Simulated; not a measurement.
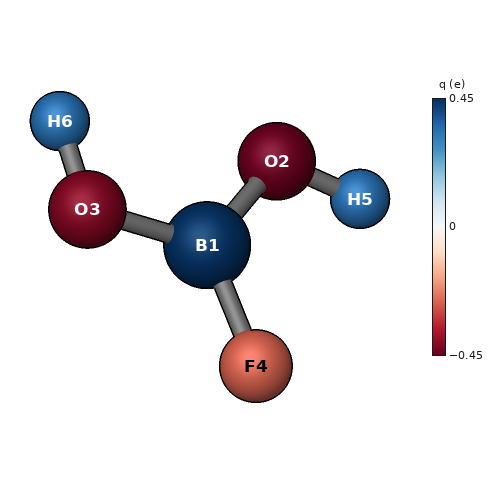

Atoms are coloured by their Mulliken charges. The computed structure is the end point of a PBE0-D4/def2-TZVP optimisation. Level of theory: RKS PBE0-D4/def2-TZVP.

> Which atom carries the highest charge (most positive or least negative)?

B1 (0.45 e).

> And the lowest?

O2 (−0.44 e).

List the Mulliken charges.

```json
{"atom": "B1", "value (e)": "0.45"}
{"atom": "O2", "value (e)": "−0.44"}
{"atom": "O3", "value (e)": "−0.42"}
{"atom": "F4", "value (e)": "−0.26"}
{"atom": "H5", "value (e)": "0.34"}
{"atom": "H6", "value (e)": "0.34"}
```

Mulliken values depend strongly on the basis set and can even reverse the polarity of a bond.

The PBE0-D4/def2-TZVP vibrational analysis behind this (6 atoms in its input) took 44 s of wall time on 2 threads of Arm Neoverse V1. The host was shared, so the time is rough. The program was a development build.
